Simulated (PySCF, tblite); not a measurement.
# C6H12BNSi: geometry, infrared bands and NMR shifts

What infrared bands and NMR shifts should C6H12BNSi (`NB[SiH2]C#CCC1CC1`) show?

Computed with tblite 0.8.0 and PySCF 2.14.0, with density-fitted response routines of our own, on a single molecule in the gas phase. Atoms count from 0, in the outputs and in this text.

### 1 Starting geometry

21 atoms, charge 0, multiplicity 1; geometry from: force field or distance geometry start.

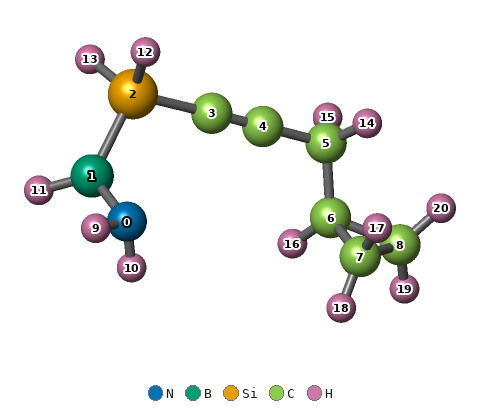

As it starts; nitrogen blue, boron teal, silicon amber, carbon green, hydrogen pink, atoms numbered.

### 2 Relaxing the molecule with GFN2-xTB

The job: settings as JSON, then the geometry in Å.

```
{"job": {"kind": "relax", "xc": "GFN2-xTB", "basis": "xTB"}, "charge": 0, "multiplicity": 1}
N      2.999200    -1.965800     0.199800
B      2.782000    -1.525100     1.633400
Si     2.369000     0.314500     2.047800
C      0.816300     0.772800     1.192400
C     -0.208400     1.053500     0.643800
C     -1.456700     1.401400    -0.056600
C     -2.087000     0.138500    -0.637300
C     -1.640500    -0.233400    -2.036700
C     -3.018000     0.364500    -1.809100
H      3.938100    -2.390500     0.146900
H      2.297600    -2.725700     0.009700
H      2.871400    -2.320600     2.521200
H      3.442100     1.188000     1.580300
H      2.196600     0.480000     3.493400
H     -1.230600     2.166600    -0.835700
H     -2.155300     1.855600     0.690200
H     -2.365700    -0.707300     0.034300
H     -0.924600     0.445900    -2.526800
H     -1.663700    -1.324900    -2.246400
H     -3.848900    -0.362800    -1.884500
H     -3.121700     1.422900    -2.160700
```

Started as:

```
OMP_NUM_THREADS=1 python probes_run.py task.json out
```

One launch serves the whole session: the jobs run in the order shown.

Output:

```text
step      E/eV     max force
  0    -672.53104    1.739
  1    -672.69900    2.761
  2    -672.77426    2.947
  3    -672.87137    0.473
  4    -672.89302    0.327
  5    -672.92714    0.337
  6    -672.94088    0.372
  7    -672.95210    0.222
  8    -672.95599    0.128
  9    -672.95860    0.111
 10    -672.96073    0.111
 11    -672.96268    0.120
 12    -672.96428    0.095
 13    -672.96570    0.096
 14    -672.96669    0.063
 15    -672.96730    0.051
 16    -672.96775    0.045
 17    -672.96829    0.056
 18    -672.96902    0.072
 19    -672.96998    0.103
 20    -672.97145    0.143
 21    -672.97436    0.218
 22    -672.97952    0.467
 23    -672.98876    0.587
 24    -673.00594    1.451
 25    -673.03943    1.092
 26    -673.08659    0.799
 27    -673.16148    1.871
 28    -673.27608    1.325
 29    -673.49105    2.268
 30    -673.73065    1.381
 31    -673.81831    1.047
 32    -673.83234    2.719
 33    -673.94995    0.509
 34    -673.98131    0.428
 35    -674.02576    0.279
 36    -674.03491    0.286
 37    -674.05323    0.335
 38    -674.06775    0.327
 39    -674.07755    0.195
 40    -674.08466    0.205
 41    -674.08999    0.192
 42    -674.09511    0.169
 43    -674.09974    0.165
 44    -674.10290    0.138
 45    -674.10559    0.151
 46    -674.10843    0.148
 47    -674.11109    0.115
 48    -674.11323    0.177
 49    -674.11487    0.193
 50    -674.11701    0.180
 51    -674.11941    0.133
 52    -674.12200    0.138
 53    -674.12388    0.115
 54    -674.12500    0.079
 55    -674.12579    0.077
 56    -674.12659    0.065
 57    -674.12723    0.063
 58    -674.12770    0.057
 59    -674.12816    0.063
 60    -674.12877    0.076
 61    -674.12956    0.080
 62    -674.13044    0.081
 63    -674.13127    0.073
 64    -674.13203    0.067
 65    -674.13275    0.068
 66    -674.13341    0.111
 67    -674.13400    0.124
 68    -674.13455    0.103
 69    -674.13511    0.053
 70    -674.13566    0.050
 71    -674.13616    0.055
 72    -674.13657    0.056
 73    -674.13693    0.056
 74    -674.13726    0.050
 75    -674.13757    0.034
 76    -674.13785    0.043
 77    -674.13816    0.037
 78    -674.13854    0.052
 79    -674.13897    0.055
 80    -674.13935    0.047
 81    -674.13965    0.042
 82    -674.13991    0.035
 83    -674.14019    0.040
 84    -674.14044    0.037
 85    -674.14062    0.029
 86    -674.14075    0.026
 87    -674.14091    0.029
 88    -674.14117    0.040
 89    -674.14151    0.053
 90    -674.14182    0.041
 91    -674.14204    0.036
 92    -674.14223    0.034
 93    -674.14252    0.054
 94    -674.14296    0.070
 95    -674.14348    0.061
 96    -674.14395    0.037
 97    -674.14433    0.041
 98    -674.14471    0.052
 99    -674.14519    0.065
100    -674.14577    0.053
101    -674.14637    0.067
102    -674.14692    0.053
103    -674.14740    0.062
104    -674.14776    0.068
105    -674.14826    0.064
106    -674.14891    0.118
107    -674.14949    0.163
108    -674.15023    0.095
109    -674.15137    0.092
110    -674.15196    0.110
111    -674.15292    0.072
112    -674.15415    0.094
113    -674.15529    0.105
114    -674.15617    0.102
115    -674.15699    0.076
116    -674.15758    0.131
117    -674.15866    0.098
118    -674.15983    0.074
119    -674.16119    0.065
120    -674.16182    0.085
121    -674.16282    0.073
122    -674.16373    0.084
123    -674.16421    0.131
124    -674.16513    0.075
125    -674.16597    0.052
126    -674.16678    0.062
127    -674.16741    0.065
128    -674.16806    0.062
129    -674.16868    0.062
130    -674.16944    0.070
131    -674.17025    0.075
132    -674.17094    0.077
133    -674.17147    0.055
134    -674.17214    0.089
135    -674.17305    0.067
136    -674.17421    0.052
137    -674.17488    0.042
138    -674.17524    0.043
139    -674.17550    0.030
140    -674.17576    0.030
141    -674.17599    0.030
142    -674.17613    0.021
143    -674.17621    0.017
144    -674.17626    0.015
145    -674.17630    0.014
146    -674.17633    0.013
147    -674.17637    0.012
148    -674.17640    0.011
149    -674.17643    0.012
150    -674.17645    0.009
```

The steps of the relaxation: (not every step is listed)

```csv
step,energy from step 0 (eV),largest force (eV/Å)
0,0.0000,1.7395
1,-0.1680,2.7613
2,-0.2432,2.9472
3,-0.3403,0.4735
4,-0.3620,0.3273
5,-0.3961,0.3366
6,-0.4098,0.3719
7,-0.4211,0.2221
8,-0.4250,0.1278
21,-0.4433,0.2181
34,-1.4503,0.4281
47,-1.5801,0.1153
60,-1.5977,0.0758
73,-1.6059,0.0565
86,-1.6097,0.0264
99,-1.6141,0.0651
112,-1.6231,0.0940
125,-1.6349,0.0519
138,-1.6442,0.0427
145,-1.6453,0.0143
146,-1.6453,0.0130
147,-1.6453,0.0121
148,-1.6454,0.0108
149,-1.6454,0.0118
150,-1.6454,0.0088
```

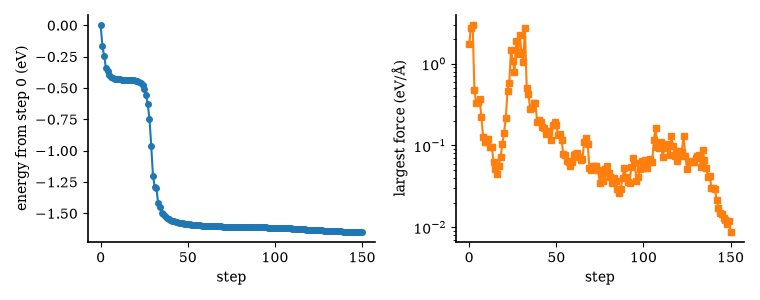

Energy and largest force along the relaxation.

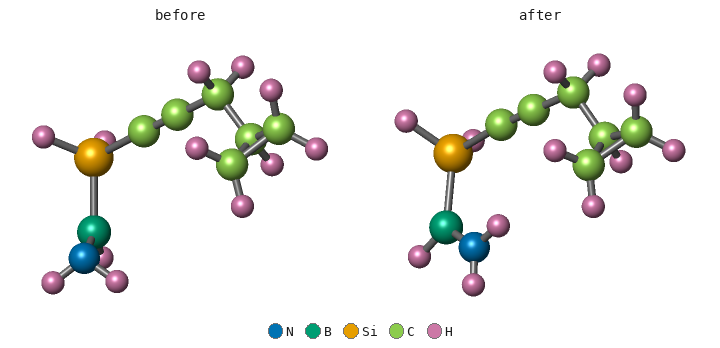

The geometry before (left) and after (right).

Close pairs (by a distance rule), those that changed most:

```csv
bond,before (Å),after (Å),change (Å)
N0–B1,1.515,1.380,-0.136
N0–H10,1.052,1.009,-0.043
C8–H20,1.120,1.080,-0.040
C7–H18,1.112,1.080,-0.032
B1–Si2,1.930,1.962,+0.032
C6–H16,1.115,1.084,-0.031
Si2–C3,1.831,1.859,+0.028
C8–H19,1.107,1.080,-0.027
```

The end geometry stands in the next job.

### 3 Vibrational analysis with GFN2-xTB

The job: settings as JSON, then the geometry in Å.

```
{"job": {"kind": "ir", "xc": "GFN2-xTB", "basis": "xTB"}, "charge": 0, "multiplicity": 1}
N      2.262498    -2.014505     0.457489
B      2.985889    -1.456062     1.491068
Si     2.436508     0.290406     2.196236
C      0.909599     0.829789     1.284253
C     -0.087508     1.080424     0.654988
C     -1.304704     1.367498    -0.085589
C     -1.889548     0.099245    -0.675608
C     -1.500886    -0.332697    -2.056509
C     -2.882120     0.189695    -1.794147
H      2.464972    -2.904329     0.029475
H      1.460401    -1.563454     0.043884
H      3.903087    -2.079542     1.889327
H      3.390535     1.408382     2.027700
H      2.046237     0.334700     3.623049
H     -1.084779     2.082645    -0.883922
H     -2.031407     1.828185     0.593231
H     -2.045625    -0.682525     0.059572
H     -0.820100     0.294043    -2.613498
H     -1.379074    -1.386335    -2.259107
H     -3.707352    -0.506092    -1.809185
H     -3.135544     1.168566    -2.173178
```

Output:

```text
mode    cm-1     km/mol
  1      12.2      1.68
  2      26.2      0.73
  3      50.3      0.42
  4      69.6      1.19
  5      95.0      1.34
  6     147.0      2.64
  7     207.1      7.40
  8     302.4      0.43
  9     309.8      1.66
 10     332.2      8.37
 11     342.4     26.14
 12     356.9      9.12
 13     433.0      2.76
 14     539.1     37.87
 15     587.9     21.17
 16     599.7      1.61
 17     627.3     19.27
 18     682.9    189.02
 19     720.1    394.95
 20     797.7      1.00
 21     819.9    261.48
 22     831.0      5.32
 23     832.1      8.06
 24     875.6      2.57
 25     887.8      3.39
 26     896.2      0.79
 27     994.6      7.82
 28    1026.0      0.69
 29    1072.4      0.33
 30    1075.3      1.05
 31    1087.9      4.02
 32    1103.4     74.18
 33    1105.2      1.34
 34    1124.7      0.27
 35    1157.6      0.02
 36    1195.8      1.37
 37    1250.2      1.66
 38    1285.7      1.08
 39    1364.4     50.67
 40    1392.7      4.15
 41    1440.1      0.60
 42    1450.1      0.89
 43    1495.0      1.31
 44    1553.5     52.56
 45    2108.8    564.00
 46    2131.7    336.35
 47    2315.2    121.75
 48    2570.0    222.18
 49    2923.5     37.50
 50    2950.8     33.81
 51    3035.9     31.13
 52    3084.6     23.94
 53    3084.9      3.27
 54    3087.7     37.90
 55    3105.1     77.26
 56    3449.1      0.78
 57    3479.8      3.33
```

The strongest bands and the atoms that carry them (share of the mass-weighted mode):

```csv
cm⁻¹,km/mol,atoms
683,189.0,"H9 41 %, H10 33 %, N0 21 %"
720,394.9,"H13 27 %, Si2 26 %, H12 26 %"
820,261.5,"H13 48 %, H12 47 %"
2109,564.0,"H13 57 %, H12 39 %"
2132,336.4,"H12 57 %, H13 40 %"
2315,121.8,"C4 53 %, C3 46 %"
2570,222.2,H11 92 %
3105,77.3,"H19 30 %, H20 22 %, H18 18 %, H17 18 %"
```

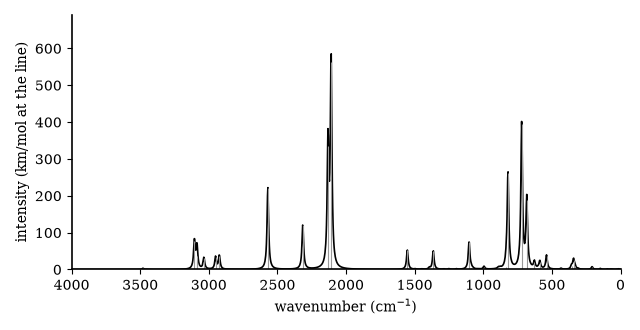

The infrared spectrum from these modes, unscaled. Lines are broadened to a width of 14 cm⁻¹ (Lorentzian).

### 4 Shielding tensors: PBE0/pcSseg-1

Same as in step 3 but for these lines:

```diff
@@ -1,2 +1,2 @@
-{"job": {"kind": "ir", "xc": "GFN2-xTB", "basis": "xTB"}, "charge": 0, "multiplicity": 1}
+{"job": {"kind": "nmr", "xc": "PBE0", "basis": "pcSseg-1"}, "charge": 0, "multiplicity": 1}
 N      2.262498    -2.014505     0.457489
```

Level: GIAO PBE0/pcSseg-1 NMR shielding, non-relativistic, gas phase.

Output:

```text
coarse grid: 17728 points
cycle   1  E = -604.2266134191  dE =  1.077e+00  |g| = 5.156e-01  |ddm| = 4.313e+00
cycle   2  E = -604.2134466142  dE =  1.317e-02  |g| = 5.797e-01  |ddm| = 1.121e+00
cycle   3  E = -604.2924204894  dE = -7.897e-02  |g| = 1.486e-01  |ddm| = 6.120e-01
cycle   4  E = -604.2971756066  dE = -4.755e-03  |g| = 5.502e-02  |ddm| = 1.451e-01
cycle   5  E = -604.2978524297  dE = -6.768e-04  |g| = 2.051e-02  |ddm| = 5.983e-02
cycle   6  E = -604.2979515150  dE = -9.909e-05  |g| = 4.323e-03  |ddm| = 1.691e-02
cycle   7  E = -604.2979556147  dE = -4.100e-06  |g| = 9.207e-04  |ddm| = 5.087e-03
final grid: 165840 points
cycle   8  E = -604.3482116082  dE = -4.513e-05  |g| = 9.123e-03  |ddm| = 4.823e-02
cycle   9  E = -604.3481997453  dE =  1.186e-05  |g| = 1.167e-02  |ddm| = 1.839e-02
cycle  10  E = -604.3482318439  dE = -3.210e-05  |g| = 1.892e-03  |ddm| = 1.032e-02
cycle  11  E = -604.3482326816  dE = -8.376e-07  |g| = 5.326e-04  |ddm| = 1.713e-03
cycle  12  E = -604.3482327407  dE = -5.914e-08  |g| = 2.155e-04  |ddm| = 5.299e-04
cycle  13  E = -604.3482327513  dE = -1.064e-08  |g| = 4.168e-05  |ddm| = 1.735e-04
cycle  14  E = -604.3482327517  dE = -3.743e-10  |g| = 1.319e-05  |ddm| = 5.051e-05
converged SCF energy = -604.3482327517

GIAO shielding tensors (ppm)
atom      isotropic    diamagn.    paramagn.     s11        s22        s33       span
  0 N      121.312     323.339    -202.027     -4.380    145.819    222.496    226.876
  1 B       58.235     198.581    -140.346     10.662     31.384    132.659    121.997
  2 Si     446.936     884.538    -437.602    404.891    456.068    479.850     74.960
  3 C      104.964     263.057    -158.093     22.515     27.542    264.834    242.319
  4 C       68.918     270.847    -201.928    -38.607    -24.007    269.368    307.975
  5 C      158.766     251.155     -92.389    142.515    157.186    176.598     34.083
  6 C      171.612     246.053     -74.441    141.095    159.207    214.535     73.440
  7 C      179.493     249.530     -70.037    146.908    176.579    214.994     68.085
  8 C      180.745     260.702     -79.957    152.812    176.343    213.079     60.267
  9 H       25.988      30.122      -4.134     21.675     23.795     32.495     10.820
 10 H       25.853      38.572     -12.720     19.942     25.629     31.987     12.045
 11 H       26.204      27.580      -1.375     25.220     26.322     27.070      1.850
 12 H       27.448      29.252      -1.803     23.571     25.995     32.779      9.207
 13 H       27.406      29.277      -1.871     23.429     26.085     32.706      9.277
 14 H       30.388      31.633      -1.245     25.143     30.623     35.399     10.256
 15 H       28.656      28.785      -0.129     22.477     28.702     34.789     12.313
 16 H       30.730      32.759      -2.029     24.617     28.928     38.646     14.028
 17 H       31.503      32.063      -0.560     26.938     28.054     39.515     12.576
 18 H       31.171      31.500      -0.328     26.219     26.392     40.902     14.684
 19 H       31.181      31.113       0.068     25.203     26.829     41.511     16.307
 20 H       31.615      31.833      -0.218     25.630     28.896     40.319     14.689
```

Wall time 81 s (1 thread of Arm Neoverse N1, shared host); peak memory 0.9 GiB.

Shifts follow as δ = σ(reference) − σ, with reference shieldings (ppm) from runs at the same level and on the same kind of geometry: 1H TMS 31.72, 13C TMS 186.9, 29Si TMS 349.2, 15N NH3 267.7, 11B BF3·OEt2 100.1. The references are single molecules in the gas phase, so shifts against H2O, NH3, PH3, H3PO4 or CFCl3 are not on the usual liquid scales and can be off by tens of ppm. Atoms listed in one row are averaged.

```csv
atoms,environment,σ (ppm),δ (ppm),δ scaled to CDCl3
C4,alkyne carbon,68.9,118.0,113.3
C3,alkyne carbon,105.0,82.0,78.1
C5,propargylic sp3 CH2,158.8,28.2,25.6
C6,three-membered-ring carbon,171.6,15.3,13.0
"C7, C8",three-membered-ring carbon,180.1,6.8,4.7
"H9, H10",hydrogen on a nitrogen bonded to B,25.92,5.80,–
H11,"hydrogen on a boron bonded to N, Si",26.20,5.51,–
"H12, H13","hydrogen on a silicon bonded to C, B",27.43,4.29,–
"H14, H15",hydrogen on a propargylic sp3 CH2,29.52,2.20,2.17
H16,hydrogen on a three-membered-ring carbon,30.73,0.99,1.04
"H18, H19",hydrogen on a three-membered-ring carbon,31.18,0.54,0.62
"H17, H20",hydrogen on a three-membered-ring carbon,31.56,0.16,0.25
N0,"nitrogen bonded to B, 2 H",121.3,146.4,–
B1,"boron bonded to N, Si, H",58.2,41.8,–
Si2,"silicon bonded to C, B, 2 H",446.9,-97.8,–
```

The scaled column applies a straight-line fit of computed shieldings to shifts measured in CDCl3 (root-mean-square error 0.16 ppm for H, 1.9 ppm for C).

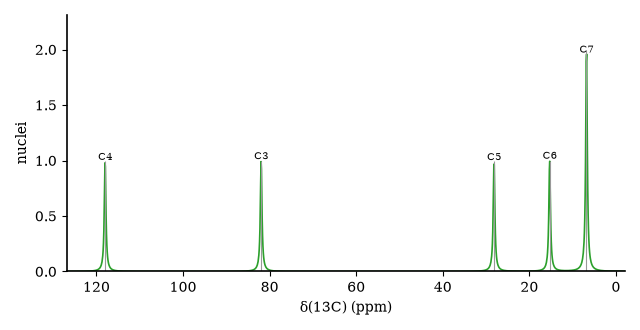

13C lines at the computed shifts, without couplings. Lines are broadened to a width of 0.44 ppm (Lorentzian).

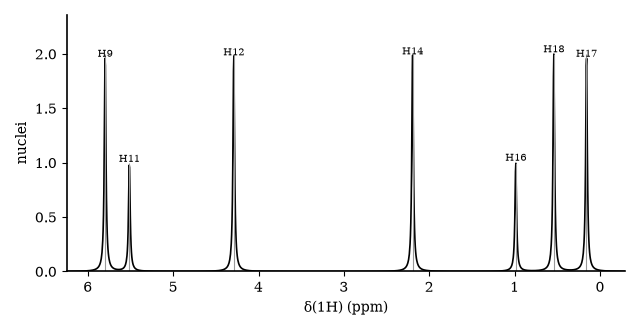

1H lines at the computed shifts, without couplings. Lines are broadened to a width of 0.02 ppm (Lorentzian).

The run also stored atomic charges by several schemes (e):

```csv
atoms,Mulliken,IAO,Hirshfeld,ESP fit
N0,-0.42,-0.48,-0.21,-0.65
B1,-0.06,-0.15,0.05,0.19
Si2,0.50,0.60,0.27,0.28
C3,-0.47,-0.36,-0.18,-0.33
C4,0.03,-0.03,-0.04,0.09
C5,-0.10,-0.27,-0.05,-0.51
C6,-0.31,-0.12,-0.03,0.15
"C7, C8",-0.19,-0.30,-0.09,-0.34
```

ESP fit charges:

N0 -0.65; B1 0.19; Si2 0.28; C3 -0.33; C4 0.09; C5 -0.51; C6 0.15; C7 -0.21; C8 -0.48; H9 0.34; H10 0.27; H11 -0.10; H12 -0.08; H13 -0.08; H14 0.23; H15 0.20; H16 0.10; H17 0.12; H18 0.11; H19 0.17; H20 0.18

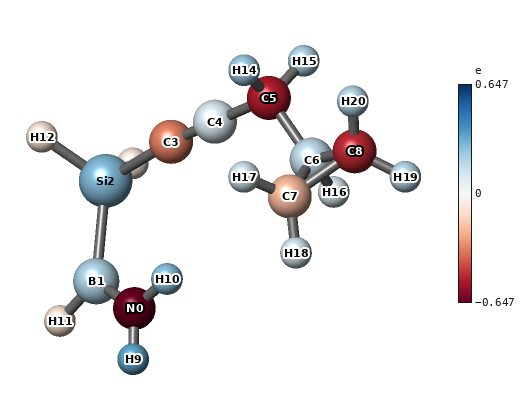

ESP fit charges, as colours on the atoms.

Mayer bond orders: N0–B1 1.46, B1–Si2 0.94, Si2–C3 0.99, C3–C4 2.52, C4–C5 1.10, C5–C6 1.03, C6–C7 0.94, C7–C8 0.98, C8–C6 0.96.

Ring of atoms C6, C7, C8: NICS(0) -43.7, NICS(1) -8.7, NICS(1)zz -22.3 ppm (means of both faces).

In rings of three or four atoms NICS is ruled by the nearby σ bonds, so it says little on aromaticity.

### 5 Outcome

| quantity | value |
| --- | --- |
| strongest single infrared mode (GFN2-xTB) | 2109 cm⁻¹, 564 km/mol |
| zero-point energy (GFN2-xTB) | 102.8 kcal/mol |
| 13C shifts against TMS (PBE0/pcSseg-1, means over atoms taken as alike) | 118.0, 82.0, 28.2, 15.3, 6.8 ppm |
| 1H shifts against TMS (PBE0/pcSseg-1, means over atoms taken as alike) | 5.80, 5.51, 4.29, 2.20, 0.99, 0.54, 0.16 ppm |
| 15N shifts against NH3 (PBE0/pcSseg-1) | 146.4 ppm |
| 11B shifts against BF3·OEt2 (PBE0/pcSseg-1) | 41.8 ppm |
| 29Si shifts against TMS (PBE0/pcSseg-1) | -97.8 ppm |

Over 150 steps the energy fell by 1.645 eV; of the close pairs, N0–B1 changed most, 1.515 to 1.380 Å. No mode is imaginary among the 57: a minimum at this level. The strongest single mode, at 2109 cm⁻¹, moves mainly H13 and H12. GFN2-xTB is a fitted tight-binding method: band positions and strengths are rough. Its intensities can rank the bands wrongly. At PBE0/pcSseg-1: The widest tensor belongs to C4: span 308 ppm, with a paramagnetic part of -202 ppm.
